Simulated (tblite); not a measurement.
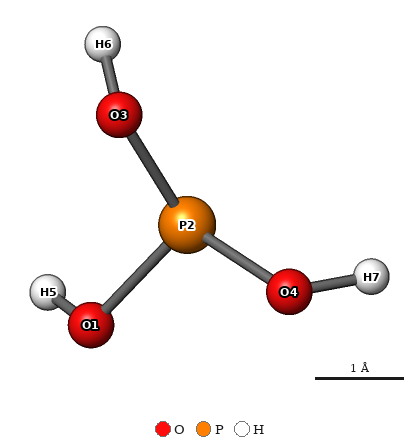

*The structure as given in the input (ball-and-stick view, seen at a tilt; atoms are numbered from 1 in the order of the input).*

Bond lengths as drawn: H–O 0.98 to 1.00 Å and O–P 1.71 to 1.74 Å.

PH₃O₃: geometry relaxation

PH₃O₃ (phosphorous acid), SMILES OP(O)O, computed with GFN2-xTB geometry optimisation, gas phase (tblite 0.8.0).

The input:
```
{"job": {"kind": "relax", "xc": "GFN2-xTB", "basis": "xTB"}, "charge": 0, "multiplicity": 1}
O      1.419400    -0.776200    -0.484700
P     -0.041300    -0.095100     0.159500
O     -0.344900     1.507700    -0.354400
O     -1.412300    -1.074100    -0.170500
H      2.237800    -0.383800    -0.084200
H      0.010400     2.201500     0.239700
H     -1.865700    -1.375200     0.667500
```

The first line tells a small driver script what to run in tblite; the rest is the geometry in Å.

Command:
```bash
OMP_NUM_THREADS=1 python <driver script> task.json out
```

What the program printed:
```
step      E/eV     max force
  0    -442.99499    5.128
  1    -443.46518    2.759
  2    -444.10814    2.311
  3    -444.38691    2.268
  4    -444.64164    0.871
  5    -444.66386    0.335
  6    -444.66983    0.231
  7    -444.67780    0.318
  8    -444.68828    0.401
  9    -444.69360    0.269
 10    -444.69583    0.138
 11    -444.69680    0.125
 12    -444.69802    0.119
 13    -444.69898    0.123
 14    -444.69935    0.060
 15    -444.69947    0.044
 16    -444.69960    0.044
 17    -444.69985    0.074
 18    -444.70024    0.107
 19    -444.70071    0.096
 20    -444.70114    0.076
 21    -444.70161    0.086
 22    -444.70246    0.131
 23    -444.70402    0.266
 24    -444.70638    0.321
 25    -444.70891    0.377
 26    -444.70383    0.628
 27    -444.71177    0.163
 28    -444.71226    0.077
 29    -444.71298    0.071
 30    -444.71298    0.643
 31    -444.71607    0.104
 32    -444.71770    0.077
 33    -444.62171    2.553
 34    -444.71879    0.070
 35    -444.71970    0.070
 36    -444.61556    2.651
 37    -444.72136    0.097
 38    -444.72284    0.097
 39    -444.62167    2.634
 40    -444.72500    0.104
 41    -444.72699    0.089
 42    -444.62795    2.546
 43    -444.72956    0.097
 44    -444.73181    0.100
 45    -444.61871    2.502
 46    -444.73441    0.105
 47    -444.73658    0.114
 48    -444.63727    2.173
 49    -444.73935    0.146
 50    -444.74153    0.180
 51    -444.70693    1.345
 52    -444.74524    0.217
 53    -444.74762    0.248
 54    -444.74436    0.704
 55    -444.75225    0.292
 56    -444.75412    0.294
 57    -444.75771    0.493
 58    -444.76136    0.219
 59    -444.76478    0.101
 60    -444.76891    0.130
 61    -444.77055    0.199
 62    -444.77168    0.068
 63    -444.77228    0.077
 64    -444.77263    0.064
 65    -444.77302    0.078
 66    -444.77350    0.107
 67    -444.77413    0.085
 68    -444.77517    0.280
 69    -444.77620    0.162
 70    -444.77816    0.149
 71    -444.78167    0.235
 72    -444.78290    0.118
 73    -444.78446    0.081
 74    -444.78511    0.119
 75    -444.78541    0.081
 76    -444.78561    0.064
 77    -444.78574    0.039
 78    -444.78588    0.051
 79    -444.78606    0.055
 80    -444.78629    0.052
 81    -444.78649    0.066
 82    -444.78677    0.091
 83    -444.78708    0.086
 84    -444.78725    0.048
 85    -444.78729    0.023
 86    -444.78730    0.020
 87    -444.78731    0.015
 88    -444.78733    0.013
 89    -444.78735    0.011
 90    -444.78735    0.009
```

Trajectory as extended XYZ (Å, eV, eV/Å), 14 of the 91 frames kept, from step=0 to step=90:
```
7
Properties=species:S:1:pos:R:3:forces:R:3 step=0 energy=-442.99499
O     1.4194   -0.7762   -0.4847   -0.6920   0.9390  -0.9470
P    -0.0413   -0.0951    0.1595    0.3610  -0.0800   5.1150
O    -0.3449    1.5077   -0.3544    0.2330  -0.6370  -1.1600
O    -1.4123   -1.0741   -0.1705    0.7760   0.5960  -0.5620
H     2.2378   -0.3838   -0.0842   -1.5530  -0.4160  -0.5160
H     0.0104    2.2015    0.2397   -0.3040  -1.1770  -0.5680
H    -1.8657   -1.3752    0.6675    1.1790   0.7750  -1.3630
7
Properties=species:S:1:pos:R:3:forces:R:3 step=7 energy=-444.67780
O     1.2088   -0.6508   -0.4834    0.0820  -0.1210  -0.0130
P     0.0113   -0.0659    0.4583   -0.0860  -0.1410   0.2720
O    -0.2887    1.3225   -0.3507   -0.0520   0.2240  -0.0230
O    -1.1999   -0.9444   -0.1666    0.1350  -0.0040   0.1430
H     2.0795   -0.4358   -0.1469   -0.0480  -0.1080  -0.1090
H    -0.0395    2.0952    0.1511   -0.0810   0.1390  -0.0790
H    -1.7682   -1.3160    0.5109    0.0510   0.0110  -0.1920
7
Properties=species:S:1:pos:R:3:forces:R:3 step=14 energy=-444.69935
O     1.1954   -0.6705   -0.4587    0.0010  -0.0170  -0.0050
P     0.0192   -0.0577    0.4947    0.0410   0.0400  -0.0180
O    -0.2934    1.3354   -0.3273    0.0010  -0.0210  -0.0060
O    -1.1610   -0.9476   -0.1521   -0.0010   0.0140  -0.0090
H     2.0887   -0.4739   -0.1851    0.0130  -0.0100   0.0080
H    -0.0691    2.1431    0.1287   -0.0360  -0.0130   0.0210
H    -1.7765   -1.3240    0.4727   -0.0180   0.0060   0.0090
7
Properties=species:S:1:pos:R:3:forces:R:3 step=21 energy=-444.70161
O     1.2060   -0.6780   -0.4601   -0.0400  -0.0050  -0.0130
P     0.0358   -0.0511    0.4915    0.0130   0.0190  -0.0220
O    -0.2787    1.3338   -0.3420    0.0750   0.0000   0.0300
O    -1.1563   -0.9335   -0.1450    0.0080  -0.0660  -0.0550
H     2.1049   -0.5001   -0.1902   -0.0370   0.0060   0.0200
H    -0.1259    2.1382    0.1472   -0.0290   0.0370  -0.0030
H    -1.7826   -1.3044    0.4715    0.0100   0.0080   0.0430
7
Properties=species:S:1:pos:R:3:forces:R:3 step=28 energy=-444.71226
O     1.2125   -0.6945   -0.4794    0.0280  -0.0150  -0.0030
P     0.0720   -0.0467    0.4748    0.0110  -0.0160   0.0220
O    -0.1774    1.3516   -0.3601    0.0460   0.0300   0.0390
O    -1.1367   -0.9331   -0.1483   -0.0380   0.0450   0.0260
H     2.1128   -0.5632   -0.1885   -0.0040   0.0340  -0.0180
H    -0.3020    2.1273    0.1839   -0.0240  -0.0540  -0.0500
H    -1.7779   -1.2365    0.4905   -0.0190  -0.0230  -0.0170
7
Properties=species:S:1:pos:R:3:forces:R:3 step=35 energy=-444.71970
O     1.2194   -0.7032   -0.4846   -0.0160  -0.0460   0.0200
P     0.0953   -0.0479    0.4800   -0.0080  -0.0230  -0.0020
O    -0.1122    1.3576   -0.3513    0.0660  -0.0230   0.0050
O    -1.1421   -0.9033   -0.1409   -0.0250   0.0410  -0.0230
H     2.1229   -0.5804   -0.2003   -0.0020   0.0420  -0.0150
H    -0.3947    2.0980    0.1792   -0.0370   0.0360  -0.0010
H    -1.7853   -1.2159    0.4909    0.0230  -0.0270   0.0170
7
Properties=species:S:1:pos:R:3:forces:R:3 step=42 energy=-444.62795
O     1.2108   -0.7831   -0.4639    0.5160   0.0170   0.2420
P     0.1228   -0.0923    0.5188   -0.1820   0.2590  -0.2910
O     0.1237    1.3617   -0.2654   -1.8210   1.4420   1.0420
O    -1.2277   -0.7586   -0.1400   -0.1770  -0.1800   0.5330
H     2.1170   -0.5017   -0.2653   -0.5200  -0.1930  -0.1800
H    -0.5686    2.0307    0.0950    1.7240  -1.6410  -0.8590
H    -1.7746   -1.2518    0.4938    0.4600   0.2950  -0.4870
7
Properties=species:S:1:pos:R:3:forces:R:3 step=48 energy=-444.63727
O     1.1960   -0.8244   -0.4261    0.9970   0.3650   0.2660
P     0.1071   -0.0981    0.5378   -0.1760   0.2940  -0.3330
O     0.1611    1.3547   -0.2429   -1.5740   1.2400   0.7900
O    -1.2670   -0.7017   -0.1374   -0.3580  -0.7030   0.9890
H     2.0952   -0.4414   -0.3015   -1.0520  -0.5030  -0.2000
H    -0.5383    2.0219    0.0657    1.5070  -1.4410  -0.6130
H    -1.7507   -1.3061    0.4772    0.6550   0.7470  -0.8990
7
Properties=species:S:1:pos:R:3:forces:R:3 step=55 energy=-444.75225
O     1.1999   -0.7884   -0.4359    0.0610  -0.0090   0.0940
P     0.0999   -0.0763    0.5221   -0.0360   0.1090  -0.0370
O     0.0700    1.3568   -0.2790   -0.1300   0.2200   0.0830
O    -1.2265   -0.7642   -0.1341   -0.0630  -0.0160   0.0770
H     2.0951   -0.4855   -0.2749   -0.1040  -0.0610  -0.0550
H    -0.4803    2.0463    0.1023    0.1490  -0.2420  -0.0670
H    -1.7548   -1.2837    0.4725    0.1220  -0.0010  -0.0940
7
Properties=species:S:1:pos:R:3:forces:R:3 step=62 energy=-444.77168
O     1.1650   -0.8592   -0.3378   -0.0090   0.0070  -0.0100
P     0.0862   -0.0504    0.5754    0.0020  -0.0230   0.0120
O     0.1566    1.3640   -0.2448   -0.0050  -0.0340  -0.0450
O    -1.2802   -0.6507   -0.0926   -0.0240   0.0390   0.0130
H     2.0257   -0.4445   -0.3689    0.0140  -0.0290   0.0200
H    -0.4695    2.0189    0.0547   -0.0250   0.0590   0.0240
H    -1.6805   -1.3733    0.3868    0.0460  -0.0190  -0.0140
7
Properties=species:S:1:pos:R:3:forces:R:3 step=69 energy=-444.77620
O     1.1333   -0.8770   -0.3277   -0.0120   0.0990  -0.0150
P     0.0782   -0.0257    0.5863    0.0230   0.0440   0.0000
O     0.1364    1.3659   -0.2618    0.0720   0.1390  -0.0400
O    -1.3138   -0.5957   -0.0468    0.0130  -0.1090   0.0420
H     2.0053   -0.4833   -0.3596   -0.0460  -0.0720   0.0230
H    -0.4511    2.0510    0.0539    0.0150  -0.0410   0.0090
H    -1.5851   -1.4304    0.3286   -0.0640  -0.0590  -0.0190
7
Properties=species:S:1:pos:R:3:forces:R:3 step=76 energy=-444.78561
O     1.1123   -0.8305   -0.3851   -0.0160  -0.0050  -0.0120
P     0.0756    0.0088    0.5550   -0.0180   0.0020   0.0000
O     0.0697    1.3936   -0.3105   -0.0170   0.0410   0.0460
O    -1.3117   -0.6229   -0.0257    0.0030   0.0110  -0.0130
H     2.0262   -0.5729   -0.2807    0.0220  -0.0170   0.0000
H    -0.4238    2.1075    0.0910    0.0050  -0.0370  -0.0340
H    -1.5450   -1.4787    0.3290    0.0200   0.0040   0.0130
7
Properties=species:S:1:pos:R:3:forces:R:3 step=83 energy=-444.78708
O     1.1094   -0.8256   -0.4019    0.0280   0.0040  -0.0160
P     0.0872    0.0124    0.5539   -0.0080   0.0460  -0.0140
O     0.0788    1.4082   -0.2962   -0.0410   0.0170   0.0610
O    -1.3072   -0.6071   -0.0234   -0.0050   0.0010   0.0090
H     2.0329   -0.6144   -0.2759   -0.0120  -0.0040   0.0030
H    -0.4659    2.0967    0.0853    0.0460  -0.0600  -0.0400
H    -1.5318   -1.4653    0.3311   -0.0080  -0.0050  -0.0030
7
Properties=species:S:1:pos:R:3:forces:R:3 step=90 energy=-444.78735
O     1.1108   -0.8206   -0.4107    0.0000   0.0010  -0.0010
P     0.0914    0.0128    0.5535   -0.0010   0.0020   0.0000
O     0.0806    1.4096   -0.2904    0.0070  -0.0040  -0.0050
O    -1.3070   -0.6027   -0.0199    0.0010   0.0000   0.0030
H     2.0354   -0.6243   -0.2721    0.0000   0.0010   0.0000
H    -0.4755    2.0919    0.0809   -0.0040   0.0020   0.0030
H    -1.5324   -1.4620    0.3315   -0.0030  -0.0020  -0.0020
```

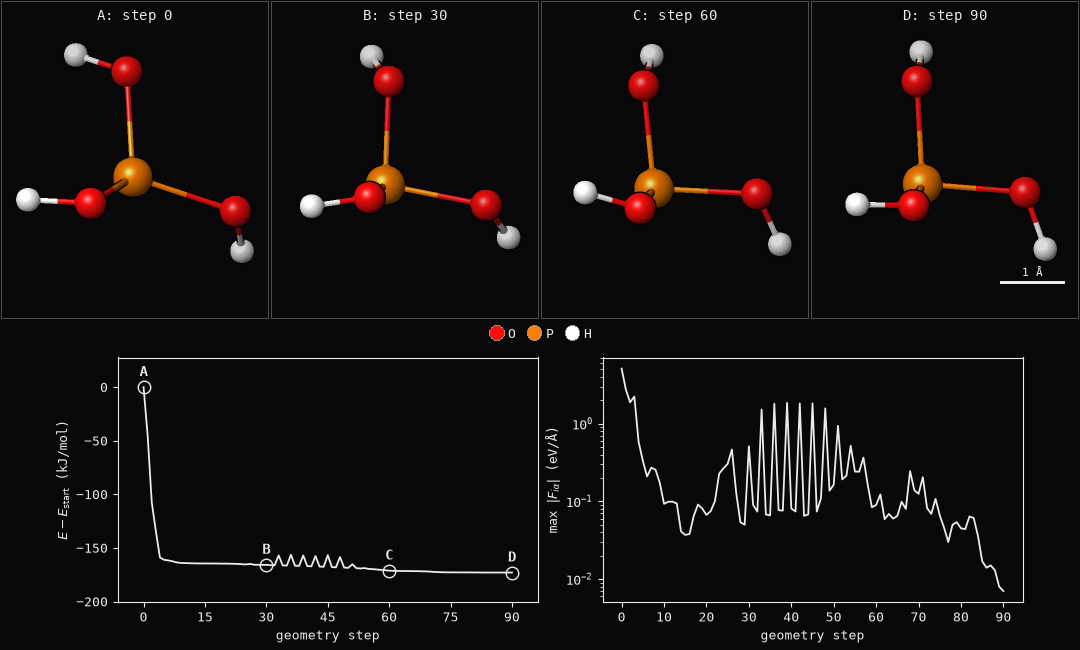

*Frames of the relaxation (ball-and-stick view, seen at a tilt) above the curves, on which the letters mark them (steps are counted from 0).*

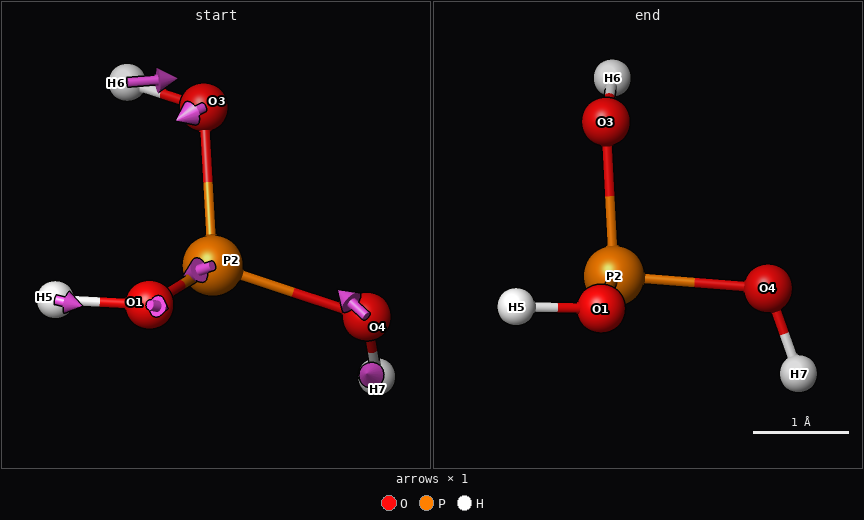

*Before (left) and after (right) the relaxation, at one scale (ball-and-stick view, seen at a tilt). The pink arrows give the displacements, at true length.*

The atom that moves furthest after the best rigid fit is H6 (0.57 Å). Largest moves by element: H 0.57 Å, O 0.48 Å, P 0.43 Å. Among the contacts that change: O1–P2 1.736 → 1.632 Å, P2–O4 1.717 → 1.632 Å, P2–O3 1.710 → 1.632 Å, O4–H7 0.999 → 0.955 Å. Among the angles that change: O1–P2–O3 113.9° → 97.8°, O1–P2–O4 112.1° → 97.8°, O3–P2–O4 109.6° → 97.8°. After 90 geometry steps the energy has fallen by 172.9 kJ/mol. The largest force component goes from 5.1 to 0.007 eV/Å. (Atoms are counted from 1 in the order of the input.)

Results in brief:

| quantity | value |
| --- | --- |
| outcome | converged |
| total energy | −444.7874 eV |
| hardware | 1 CPU thread, shared host |
| peak memory | 0.18 GiB |

The GFN2-xTB geometry optimisation behind this (7 atoms in its input) took 0.19 s of wall time on one thread of Intel Xeon 6975P-C. The machine was shared with other jobs.
